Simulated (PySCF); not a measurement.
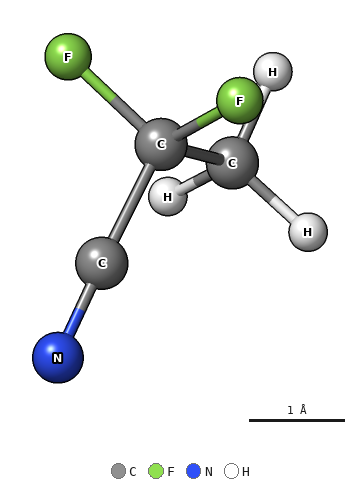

*The structure (ball-and-stick view, seen at a tilt).*

## NMR shielding calculation of C$_{3}$H$_{3}$F$_{2}$N

System: C$_{3}$H$_{3}$F$_{2}$N, SMILES CC(F)(F)C#N.
Method: GIAO WP04/pcSseg-2 NMR shielding, non-relativistic, IEF-PCM chloroform (PySCF 2.14.0).

The geometry comes from this level: PBE0-D3(BJ)/def2-TZVP. Figures and captions count atoms from 1; the log counts them from 0 in places.

## The input
```
{"job": {"kind": "nmr", "xc": "WP04", "basis": "pcSseg-2", "pop": false, "solvent": "chloroform"}, "charge": 0, "multiplicity": 1}
C     -0.879509     0.436350     0.281807
C      0.183759    -0.537487    -0.139699
F     -0.159598    -1.137195    -1.304857
F      0.320858    -1.516720     0.785759
C      1.506235     0.104448    -0.325905
N      2.508524     0.647587    -0.454675
H     -1.814716    -0.112161     0.396559
H     -0.603558     0.897659     1.229467
H     -0.995322     1.209080    -0.477356
```

The first line tells a small driver script what to run in PySCF; the rest is the geometry in Å.

Run on 1 CPU thread, shared host.

Launched with:
```bash
OMP_NUM_THREADS=1 python <driver script> task.json out
```

## Output
```
coarse grid: 8352 points
cycle   1  E = -377.7825035920  dE =  8.292e-01  |g| = 1.245e+00  |ddm| = 2.060e+00
cycle   2  E = -377.0637773367  dE =  7.187e-01  |g| = 2.350e+00  |ddm| = 1.500e+00
cycle   3  E = -377.9803372224  dE = -9.166e-01  |g| = 4.621e-01  |ddm| = 1.171e+00
cycle   4  E = -378.0227670440  dE = -4.243e-02  |g| = 1.478e-01  |ddm| = 2.928e-01
cycle   5  E = -378.0266924541  dE = -3.925e-03  |g| = 4.486e-02  |ddm| = 1.013e-01
cycle   6  E = -378.0271004068  dE = -4.080e-04  |g| = 7.692e-03  |ddm| = 3.076e-02
cycle   7  E = -378.0271133555  dE = -1.295e-05  |g| = 1.604e-03  |ddm| = 6.709e-03
cycle   8  E = -378.0271138389  dE = -4.834e-07  |g| = 2.491e-04  |ddm| = 1.044e-03
final grid: 83944 points
cycle   9  E = -378.0318395706  dE = -1.279e-04  |g| = 7.403e-03  |ddm| = 5.022e-02
cycle  10  E = -378.0318288284  dE =  1.074e-05  |g| = 1.095e-02  |ddm| = 9.660e-03
cycle  11  E = -378.0318499011  dE = -2.107e-05  |g| = 1.717e-03  |ddm| = 5.373e-03
cycle  12  E = -378.0318501754  dE = -2.742e-07  |g| = 1.144e-03  |ddm| = 1.292e-03
cycle  13  E = -378.0318504236  dE = -2.483e-07  |g| = 3.604e-04  |ddm| = 6.658e-04
cycle  14  E = -378.0318504491  dE = -2.549e-08  |g| = 5.064e-05  |ddm| = 1.974e-04
cycle  15  E = -378.0318504497  dE = -5.401e-10  |g| = 1.109e-05  |ddm| = 4.727e-05
```

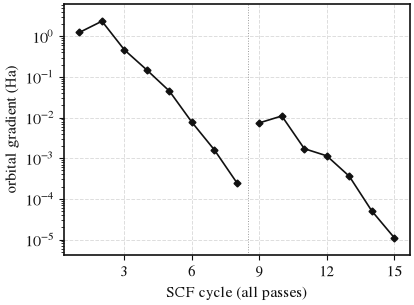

*Convergence of the self-consistent field: orbital gradient against the SCF cycle. The dotted line marks the change from a coarse to the final integration grid.*

The first 8 cycles use a coarse grid, the final grid takes over at cycle 9, and the field converges after 15 cycles in all.

```
converged SCF energy = -378.0318504497

GIAO shielding tensors (ppm)
atom      isotropic    diamagn.    paramagn.     s11        s22        s33       span
  0 C      146.074     245.279     -99.205    128.767    135.521    173.935     45.168
  1 C       49.176     239.361    -190.185     21.965     62.513     63.050     41.085
  2 F      276.169     471.554    -195.385    161.557    324.548    342.402    180.845
  3 F      276.146     471.564    -195.418    161.624    324.700    342.115    180.492
  4 C       55.269     265.135    -209.867    -65.405    -63.078    294.290    359.695
  5 N      -36.996     329.144    -366.140   -196.396   -193.672    279.079    475.475
  6 H       29.699      29.242       0.457     26.570     27.872     34.654      8.083
  7 H       29.772      30.356      -0.584     26.728     27.993     34.595      7.867
  8 H       29.774      30.358      -0.584     26.730     27.992     34.600      7.870
```

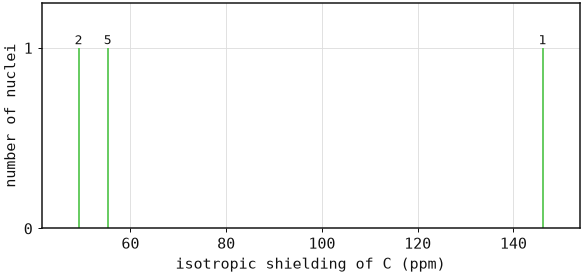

*Isotropic shieldings of the carbon nuclei in this fixed geometry, labelled by atom number; shielding grows to the right, so chemical shift grows to the left.*

The least shielded is C2 (49.2 ppm), the most shielded C1 (146.1 ppm).

## Results in brief

| quantity | value |
| --- | --- |
| outcome | converged |
| total energy | −378.031850 hartree |
| HOMO | −11.57 eV |
| LUMO | −2.73 eV |
| dipole moment | 3.86 D |
| isotropic shielding, C | 49.2 to 146.1 ppm |
| isotropic shielding, F | 276.1 ppm |
| isotropic shielding, N | −37.0 ppm |
| isotropic shielding, H | 29.7 to 29.8 ppm |
| wall time | 44 s |
| peak memory | 1 GiB |

Hardware used: one thread of Arm Neoverse N1. The machine was shared with other jobs.
